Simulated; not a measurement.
# Optical response of ZnInGaO4

Wanted: where ZnInGaO4 starts to absorb, how strongly, and its refractive index.

Program: an electronic-structure code. Level of theory: DFT, PBE, plane-wave PAW, default files, scalar-relativistic, independent-particle optical response without local fields. Results are calculated unless marked as measured.

### 1. The structure

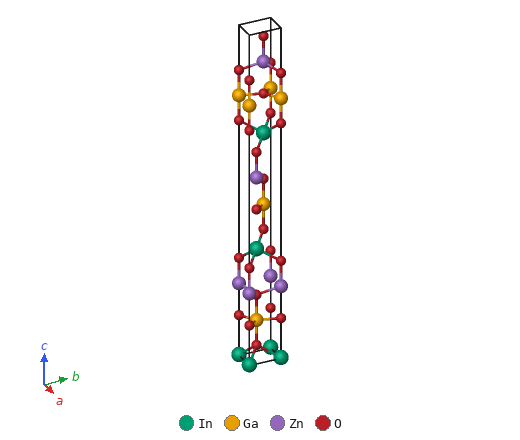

The starting structure, seen slightly off an axis (indium teal, gallium orange, zinc purple, oxygen red). This picture shows the conventional cell, with its axes. Bonds to atoms that aren't drawn are left out. Some periodic images of atoms are drawn too.

Structure file:

```cif
data_structure
_symmetry_space_group_name_H-M 'R3m:H'
_symmetry_Int_Tables_number 160
_cell_length_a 3.3607
_cell_length_b 3.3607
_cell_length_c 26.1402
_cell_angle_alpha 90.000
_cell_angle_beta 90.000
_cell_angle_gamma 120.000
_cell_volume 255.67
loop_
_atom_site_label
_atom_site_type_symbol
_atom_site_symmetry_multiplicity
_atom_site_Wyckoff_symbol
_atom_site_fract_x
_atom_site_fract_y
_atom_site_fract_z
_atom_site_occupancy
In1 In 3 a 0.00000 0.00000 0.00277 1
Ga1 Ga 3 a 0.66667 0.33333 0.12037 1
Zn1 Zn 3 a 0.00000 0.00000 0.21838 1
O1 O 3 a 0.66667 0.33333 0.19693 1
O2 O 3 a 0.00000 0.00000 0.12172 1
O3 O 3 a 0.66667 0.33333 0.04469 1
O4 O 3 a 0.00000 0.00000 0.29514 1
```

### 2. Ground state and bands

First the ground state: is it a metal or has it a gap?

This step: DFT, PBE, plane-wave PAW, default files, scalar-relativistic, ground state.

Input file input.yaml:

```yaml
crystal:
  lattice:
    - [1.6803268679, 0.9701371695, 8.713405462]
    - [-1.6803268679, 0.9701371695, 8.713405462]
    - [0.0, -1.940274339, 8.713405462]
  atoms:
    - { symbol: In, position: [0.002768, 0.002768, 0.002768] }
    - { symbol: Ga, position: [0.787034, 0.787034, 0.787034] }
    - { symbol: Zn, position: [0.218382, 0.218382, 0.218382] }
    - { symbol: O, position: [0.863599, 0.863599, 0.863599] }
    - { symbol: O, position: [0.121717, 0.121717, 0.121717] }
    - { symbol: O, position: [0.711358, 0.711358, 0.711358] }
    - { symbol: O, position: [0.295143, 0.295143, 0.295143] }
kpoints:
  mp_grid: { grid: [8, 8, 8] }
  band_path:
    path:
      - [[0.0, 0.0, 0.0], [0.5, 0.0, 0.0], [0.5, 0.17493084, -0.17493084]]
      - [[0.82506916, 0.5, 0.17493084], [0.5, 0.5, 0.5], [0.0, 0.0, 0.0], [0.33746542, 0.0, -0.33746542]]
      - [[0.66253458, 0.33746542, 0.0], [0.5, 0.5, 0.0], [0.66253458, 0.66253458, 0.17493084], [0.5, 0.5, 0.5]]
      - [[0.5, 0.0, 0.0], [0.82506916, 0.33746542, 0.33746542]]
    npoints: 6
scf:
  occupations: { method: fermi_dirac, width: 0.05 }
  n_extra_bands: 11
hamiltonian:
  xc: pbe
  pseudopotentials: { kind: paw }
output:
  forces: true
  stress: true
  populations: true
  write_bands: true
  write_density: true
  write_potential: true
  elf: true
  volumetric_format: npy
```

On the command line:

```
$ dft run input.yaml --threads 4 --pin off --max-ram 8192MiB --backend cpu --events-out ev --progress --plain --runs-dir out
```

Numbers of over 12 decimals in the logs are rounded to 6 here.

Output:

```text
basis.fft_grid_basis auto: the FFT boxes are laid along the combinations [[1, -1, 0], [0, 1, 0], [0, -1, 1]] of the cell's own vectors, 3.361, 8.927 and 3.361 Å long. The dense box has 24×60×24 points. Along the cell's own vectors, as sized, it would have 60×60×60, 6.25 times as many. Of the 6 symmetry operations that the crystal satisfies within crystal.symmetry.tolerance (time reversal apart; of a slab, those that  [...]
scf.n_extra_bands = 11 over 31 filled bands (N_el = 62.0): the run solves 42 bands
Engine: dft, aarch64-unknown-linux-gnu
Pseudopotentials: kind: paw
Pseudopotential: In, paw, valence charge 13, recommended cutoff 420 eV (normal), In.paw
Pseudopotential: Ga, paw, valence charge 13, recommended cutoff 420 eV (normal), Ga.paw
Pseudopotential: Zn, paw, valence charge 12, recommended cutoff 420 eV (normal), Zn.paw
Pseudopotential: O, paw, valence charge 6, recommended cutoff 420 eV (normal), O.paw
Functional definition: PBE
  parameter kappa = 0.804
  parameter beta = 0.066725
  exchange = pbe_x(kappa = kappa, mu = beta*pi^2/3)
  correlation = pbe_c(beta = beta)
Crystal: 7 atoms, lattice volume = 85.225 Å³
Basis set: ecut = 420 eV, 1667 PW (Γ), FFT grids on a1−a2, a2, −a2+a3, exchange–correlation on 48×120×48 points (8 copies of the dense FFT grid, shifted against one another)
Bands: 42, of which v1, the nominal top of the filled ones, is band 31 counted from 1 (30 counted from 0)
Symmetry: 6 space group operations
Space group: R3m (ITA 160), of the structure as read, at distance tolerance 4.4e-5 Å
k-points: 65 of 512 (time reversal used)
Non-local potential: In, projectors of the file, l = 0: 2, l = 1: 2, l = 2: 2, l = 3: 2
Non-local potential: Ga, projectors of the file, l = 0: 2, l = 1: 2, l = 2: 3, l = 3: 1
Non-local potential: Zn, projectors of the file, l = 0: 2, l = 1: 2, l = 2: 3, l = 3: 1
Non-local potential: O, projectors of the file, l = 0: 2, l = 1: 2, l = 2: 1
PAW form: soft (Blöchl's): semilocal exchange-correlation on the pseudo side does not see the compensation charge
PAW one-centre angular grid: In, 590 points (default); XC on 64 Gauss nodes
PAW one-centre angular grid: Ga, 590 points (default); XC on 64 Gauss nodes
PAW one-centre angular grid: Zn, 590 points (default); XC on 64 Gauss nodes
PAW one-centre angular grid: O, 110 points (default); XC on 64 Gauss nodes
Initial density: superposition of atomic densities (neutral atoms: chi_scale 0, normalization atom), corrected by the library's trained network
Initial wavefunctions: pseudopotential atomic-orbital guess
Functional: x = pbe(κ = 0.804, μ = 0.219515), c = pbe(β = 0.066725)
SCF iter   1: F=—  HF=-14971.080817 eV  |F-HF|=—  |Δ(HF+E_count)|=         —  Δρ=1.98e-3  dr2=7.62e-3  ethr=1.77e-3  ⟨swp⟩=5.9  Hψ=10672  notcnv=0  defer=18
preconditioner: auto → Resta (q_TF=auto, 2.587 Å⁻¹)  ε∞=4.5  [insulator: Δε(μ)=1.125 eV  Ē_g=16.953 eV  σ=0.050 eV  W_gap=1.00  n_scr=30 (ndim 8)  ℏωp=31.7 eV  f_vac=0.048  D(μ)=0.00/eV (n_scr^D=0)  ε∞_Penn≈4.5]
SCF iter   2: F=—  HF=-14971.080716 eV  |F-HF|=—  |Δ(HF+E_count)|=   1.01e-4  Δρ=9.87e-4  dr2=1.84e-3  ethr=1.23e-5  ⟨swp⟩=2.3  Hψ=4879  notcnv=0  defer=95
SCF iter   3: F=—  HF=-14971.080521 eV  |F-HF|=—  |Δ(HF+E_count)|=   1.95e-4  Δρ=5.25e-4  dr2=4.51e-4  ethr=2.97e-6  ⟨swp⟩=2.0  Hψ=3487  notcnv=0  defer=95
SCF iter   4: F=—  HF=-14971.080434 eV  |F-HF|=—  |Δ(HF+E_count)|=   8.75e-5  Δρ=1.50e-4  dr2=1.63e-5  ethr=7.27e-7  ⟨swp⟩=2.0  Hψ=3363  notcnv=0  defer=95
SCF iter   5: F=—  HF=-14971.080391 eV  |F-HF|=—  |Δ(HF+E_count)|=   4.29e-5  Δρ=7.25e-5  dr2=4.18e-6  ethr=2.63e-8  ⟨swp⟩=2.0  Hψ=3548  notcnv=0  defer=95
SCF iter   6: F=—  HF=-14971.080390 eV  |F-HF|=—  |Δ(HF+E_count)|=   4.52e-7  Δρ=3.46e-5  dr2=8.58e-7  ethr=6.74e-9  ⟨swp⟩=2.0  Hψ=3497  notcnv=0  defer=95
SCF iter   7: F=—  HF=-14971.080390 eV  |F-HF|=—  |Δ(HF+E_count)|=   7.94e-8  Δρ=1.18e-5  dr2=1.25e-7  ethr=1.38e-9  ⟨swp⟩=2.0  Hψ=3462  notcnv=0  defer=95
SCF iter   8: F=-14971.080391 eV  HF=-14971.080391 eV  |F-HF|=6.13e-9  |Δ(HF+E_count)|=   1.05e-7  Δρ=7.37e-6  dr2=4.33e-8  ethr=1.61e-10  ⟨swp⟩=12.4  Hψ=19046  notcnv=0
SCF 1 converged in 8 iterations: F = -14971.080391 eV  dr2 = 4.33e-8
  greatest PAW one-centre occupation: 0.998 electrons in one spin orbital (limit 2), on the Ga atom at site 1 (counted from 0), in its partial waves of l = 2
NSCF: frozen V_eff on 58 k-points
SCF converged after 8 iterations
Free energy (F): -14971.080391 eV
Harris-Foulkes:  -14971.080391 eV  (|F-HF|=6.13e-9)
Internal energy: -14971.080390 eV  (E = F + TS)
E sigma→0 (E₀):  -14971.080390 eV
Entropy (-TS):   -0.000001 eV (-0.000 meV/atom)
Fermi energy:    8.431793 eV
--- Per-component energies (eV) ---
  E_band       = -10.432786
  E_kinetic    = 1190.447094
  E_local      = -5939.047448  (includes V_loc(G=0)·N_el)
  E_nonlocal   = 1616.368085
  E_hartree    = 2494.608531
  E_xc         = -711.287654
  E_vxc        = -579.775979  (∫ρ·V_xc dr)
  E_paw        = -8624.290389  (= ΣΔE_a)
  E_vpaw       = -1287.650385  (= ΣTr[D̂ρ^β])
  E_aug_tail   = 0.009160  (compensation charges beyond the density's cutoff)
  E_ewald      = -4997.887771
  E_smearing   = -0.000001  (= −TS)
  E_closure    = -0.000000  (closes the sum)
  Σ components = -14971.080391   (vs F -14971.080391, Δ=0.00e0)
--- Forces (eV/Å), atoms counted from 1 ---
  atom   1  In    -0.00000000    -0.00000000     0.04669063
  atom   2  Ga    -0.00000000    -0.00000000     0.02556685
  atom   3  Zn     0.00000000     0.00000000     0.03586710
  atom   4  O      0.00000000     0.00000000    -0.00564940
  atom   5  O     -0.00000000    -0.00000000    -0.07291426
  atom   6  O     -0.00000000    -0.00000000    -0.04208385
  atom   7  O      0.00000000     0.00000000     0.01256173
  max |Σ_I F_I| component: 3.88e-5 eV/Å
--- Stress (GPa, compression-positive) ---
       -0.561860       0.000000       0.000000
        0.000000      -0.561860      -0.000000
        0.000000      -0.000000      -0.668921
  P = ⅓ Tr σ = -0.5975 GPa (-5.975 kbar)
--- Band table (eV; the first three rows and the last of 65) ---
  k-point 0: bands = [... 27 lower, 7.0625, 7.3052, 7.8234, 7.8234, 8.8891, 12.0203, 12.6929, 13.5839, ... 7 higher]
  k-point 1: bands = [... 27 lower, 7.0831, 7.1704, 7.5385, 7.7028, 9.8902, 12.2588, 13.0103, 14.1301, ... 7 higher]
  k-point 2: bands = [... 27 lower, 7.0231, 7.0606, 7.3793, 7.4432, 11.4608, 12.7612, 13.6049, 15.1873, ... 7 higher]
  k-point 64: bands = [... 27 lower, 7.0369, 7.0369, 7.8212, 7.8212, 10.2727, 10.6376, 12.9577, 13.8567, ... 7 higher]
--- Löwdin populations: 7 sites ---
  site symbol       q [e]
     0     In     11.8640
     1     Ga     12.0465
     2     Zn     10.5300
     3      O      7.0435
     4      O      6.6788
     5      O      6.7073
     6      O      6.8457
  spilling = 0.004586 (of n_electrons = 62.000000)
```

Run time: 12 s. Hardware: 4 threads of Arm Neoverse V1, shared host; peak memory 0.63 GiB.

Numbers from this step:

* free energy: -14971.0804 eV
* Fermi energy: 8.432 eV
* gap by band count: 1.066 eV
* electrons: 62
* symmetry operations: 6
* pressure: -0.5975 GPa
* volume: 85.22 Å³
* gap on the path: 1.066 eV
* least direct gap on the path: 1.066 eV

There is a gap, 1.07 eV on the path, so no carriers' term is needed. The cell is left with a pressure of -0.6 GPa and forces up to 0.07 eV/Å, as it stands unrelaxed at this level.

The electronic bands at the labelled points (eV, zero at the Fermi level; v1 is the highest filled band, c1 the lowest empty one):

```tsv
point	v4	v3	v2	v1	c1	c2	c3	c4
Γ	-1.37	-1.13	-0.61	-0.61	0.46	3.59	4.26	5.15
L	-1.70	-1.67	-1.12	-0.87	4.50	5.14	5.87	6.54
B1	-2.10	-1.89	-1.29	-0.95	5.54	6.65	7.35	7.51
jump to B	-2.10	-1.89	-1.29	-0.95	5.54	6.65	7.35	7.51
Z	-1.40	-1.40	-0.61	-0.61	1.84	2.21	4.53	5.42
Γ	-1.37	-1.13	-0.61	-0.61	0.46	3.59	4.26	5.15
X	-2.10	-1.88	-1.29	-0.95	5.54	6.66	7.38	7.52
jump to Q	-2.10	-1.88	-1.29	-0.95	5.54	6.66	7.38	7.52
F	-1.85	-1.68	-1.39	-1.06	4.60	5.00	5.88	6.63
P1	-1.81	-1.80	-1.16	-1.07	4.57	5.03	5.87	6.61
Z	-1.40	-1.40	-0.61	-0.61	1.84	2.21	4.53	5.42
jump to L	-1.70	-1.67	-1.12	-0.87	4.50	5.14	5.87	6.54
P	-1.81	-1.80	-1.16	-1.07	4.57	5.03	5.87	6.61
```

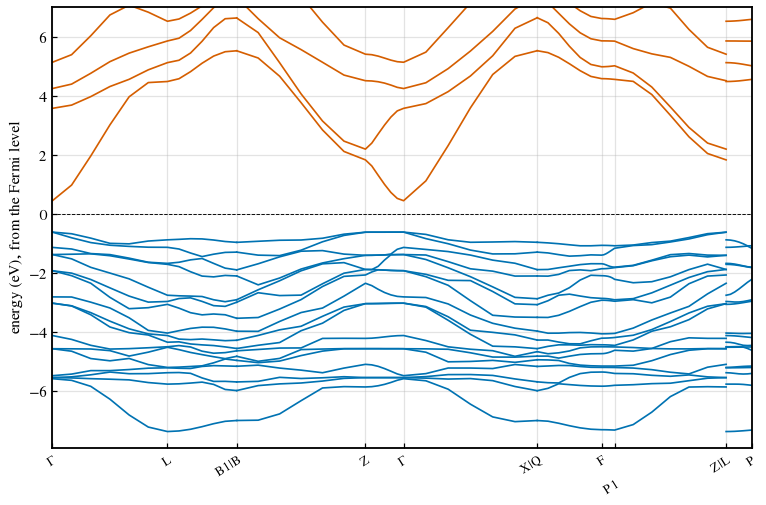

Electronic bands along the path; lines of filled and empty bands in two colours.

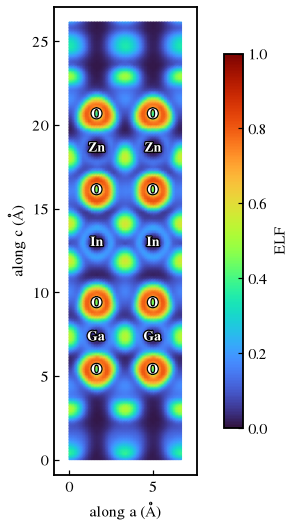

ELF in the ac plane of the conventional cell at fractional y = 0.000, with atoms of In and Ga and Zn and O within 0.2 Å of it. It is the smooth field of the valence electrons, not physical close to the nuclei. The map starts off the cell's origin, so that atoms lie inside it.

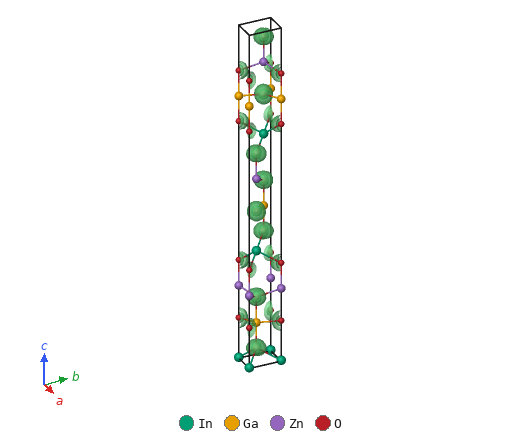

Surface of ELF = 0.75. Bonds to atoms that aren't drawn are left out.

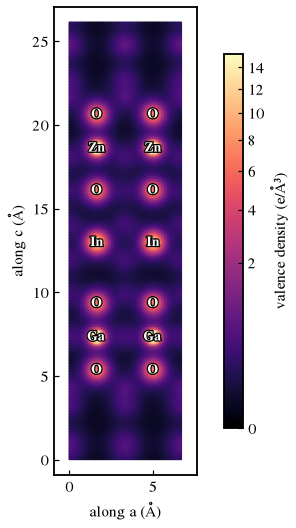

Valence density in the ac plane of the conventional cell at fractional y = 0.000, with atoms of In and Ga and Zn and O within 0.2 Å of it. It is the smooth field of the valence electrons, not physical close to the nuclei. The map starts off the cell's origin, so that atoms lie inside it. The colour scale is stretched toward low values.

[end of part 1 of 2]

[Logs are printed without paths, hosts, clocks, repeated set-up lines and the standing remarks that a program may print on its own settings, such as how far it seeks lower states.]

[Hosts, paths, dates, database ids (printed as entryN), source tags and the programs' standing remarks are cut or masked in the printed files.]
